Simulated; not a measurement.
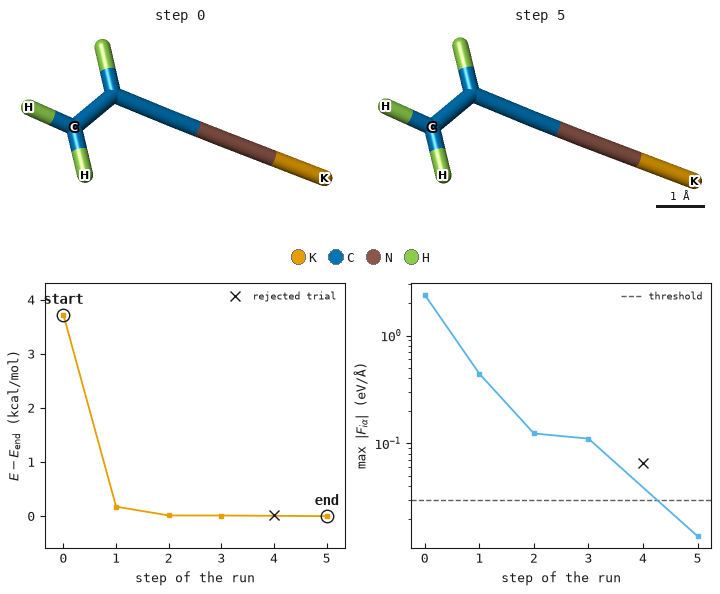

First and last geometry of a relaxation of C3H3KN (charge +1) (coarse preliminary run), with the history of the run. Style: stick. Shown at a tilt.

Theory: RKS PBE-D4/def2-SVP. Settings: force threshold 0.03 eV/Å; at most 250 steps.

### Read the history and describe the run.

It converged. The largest move after the best rigid fit is that of the K atom, 0.22 Å. By element the largest moves are K 0.22 Å, H 0.07 Å, C 0.05 Å, N 0.02 Å. Among the contacts that change: K–N 2.459 → 2.665 Å, C–C 1.399 → 1.426 Å, C–N 1.150 → 1.174 Å, C–H 1.080 → 1.101 Å. The energy falls by 3.72 kcal/mol in 4 accepted moves (5 points after the start). The largest force component goes from 2.4 to 0.014 eV/Å. The line search rejected the trial step at point 4 of the run, counted from 0. The run took 7 s on 4 threads of Arm Neoverse V1, with other jobs on the host.

```json
{"step": "0", "E − E(0), kcal/mol": "0.00", "largest force component, eV/Å": "2.3837", "note": ""}
{"step": "1", "E − E(0), kcal/mol": "-3.54", "largest force component, eV/Å": "0.4428", "note": ""}
{"step": "2", "E − E(0), kcal/mol": "-3.71", "largest force component, eV/Å": "0.1236", "note": ""}
{"step": "3", "E − E(0), kcal/mol": "-3.71", "largest force component, eV/Å": "0.1107", "note": ""}
{"step": "4", "E − E(0), kcal/mol": "-3.70", "largest force component, eV/Å": "0.0653", "note": "rejected"}
{"step": "5", "E − E(0), kcal/mol": "-3.72", "largest force component, eV/Å": "0.0138", "note": ""}
```
